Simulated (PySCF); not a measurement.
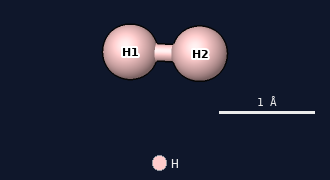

*The structure as given in the input (ball-and-stick view, seen at a tilt; atoms are numbered from 1 in the order of the input).*

Bond lengths as drawn: H–H 0.75 Å.

## Geometry relaxation, with input and output: H$_{2}$

H$_{2}$, computed with RKS PBE0-D4/def2-TZVP, density fitting (PySCF 2.14.0).

**Input**
```python
import json, numpy as np
from pyscf import gto, scf, dft, mp, cc
EV, BOHR = 27.211386245988, 0.529177210903
mol = gto.M(atom="""
H 1.794018 -2.324515 -0.639127
H 1.629904 -1.643448 -0.900880
""", basis="def2-tzvp", charge=0, spin=0, max_memory=8670, verbose=0)
def mean_field(mol, dm=None):
    mf = dft.RKS(mol, xc="pbe0").density_fit()
    mf.conv_tol = 1e-9; mf.grids.level = 4
    mf.kernel(dm0=dm)
    if not mf.converged: mf = mf.newton().run(mf.mo_coeff, mf.mo_occ)
    assert mf.converged
    return mf
def d4(mol):
    from pyscf.dispersion.dftd4 import DFTD4Dispersion
    real = gto.M(atom=[(mol.atom_pure_symbol(i), mol.atom_coord(i)) for i in range(2)], unit='B', charge=mol.charge, spin=None, basis='def2-svp', verbose=0)
    r = DFTD4Dispersion(real, xc="pbe0", atm=True).get_dispersion(grad=True); return r["energy"], r["gradient"]
def energy_and_gradient(mol, dm=None):
    mf = mean_field(mol, dm); e, g = d4(mol)
    return mf, (mf.e_tot + e) * EV, (mf.nuc_grad_method().kernel()[:2] + g) * EV / BOHR
out = {}
# rational-function steps on a BFGS-updated Hessian; the first Hessian (eV/A^2) comes from GFN2-xTB
H = np.load("h0.npy"); x = mol.atom_coords(unit="A").ravel(); dm = old = None; trust = 0.2; steps = []
for it in range(90):
    mol.set_geom_(x.reshape(-1, 3), unit="A"); mf, e, g = energy_and_gradient(mol, dm); g = g.ravel(); dm = mf.make_rdm1()
    print(f"relax step {it + 1}: E = {e:.6f} eV, largest force component {abs(g).max():.4f} eV/A", flush=True); steps.append([e, x.reshape(-1, 3).tolist(), (-g).reshape(-1, 3).tolist()])
    if abs(g).max() < 0.008: out['converged'] = True; break
    if old is not None:
        s, z = x - old[0], g - old[1]
        if s @ z > 1e-8: H = H + np.outer(z, z) / (s @ z) - np.outer(H @ s, H @ s) / (s @ H @ s)
        trust = max(0.03, trust / 2) if e > old[2] + 1e-4 else min(0.35, trust * 1.3)
    w, V = np.linalg.eigh(H); w = np.maximum(abs(w), 0.08); f = V.T @ g; M = np.diag(np.append(w, 0.0)); M[-1, :-1] = M[:-1, -1] = f
    dx = V @ (-f / (w - np.linalg.eigvalsh(M)[0])); big = np.linalg.norm(dx.reshape(-1, 3), axis=1).max(); dx *= min(1, trust / big)
    old = (x, g, e); x = x + dx
out.update(energy=e, forces=steps[-1][2], positions=steps[-1][1], steps=steps)
out['s2'] = mf.spin_square()[0]; out['nelec'] = mol.nelec
print(f"Total energy {out['energy']:.6f} eV, <S^2> {out['s2']:.4f}")
json.dump(out, open("out.json", "w"), default=float)
```

Run as:
```bash
OMP_NUM_THREADS=4 python run.py
```

**The program's output**
```
relax step 1: E = -31.790739 eV, largest force component 0.0598 eV/A
relax step 2: E = -31.790799 eV, largest force component 0.0078 eV/A
Total energy -31.790799 eV, <S^2> 0.0000
```

**Trajectory as extended XYZ (Å, eV, eV/Å), 2 frames, from step=1 to step=2**
```
2
Properties=species:S:1:pos:R:3:forces:R:3 step=1 energy=-31.79074
H     1.7940   -2.3245   -0.6391   -0.0144   0.0598  -0.0230
H     1.6299   -1.6434   -0.9009    0.0144  -0.0598   0.0230
2
Properties=species:S:1:pos:R:3:forces:R:3 step=2 energy=-31.79080
H     1.7938   -2.3236   -0.6395    0.0019  -0.0078   0.0030
H     1.6301   -1.6444   -0.9005   -0.0019   0.0078  -0.0030
```

**Summary**

```tsv
quantity	value
outcome	converged
total energy	−31.7908 eV
largest force (length of the vector) at the end	0.009 eV/Å
hardware	4 threads of Arm Neoverse V2, 23 GiB of memory available, shared host
wall time	0.9 s (CPU time 1.1 s)
peak memory	0.17 GiB
```
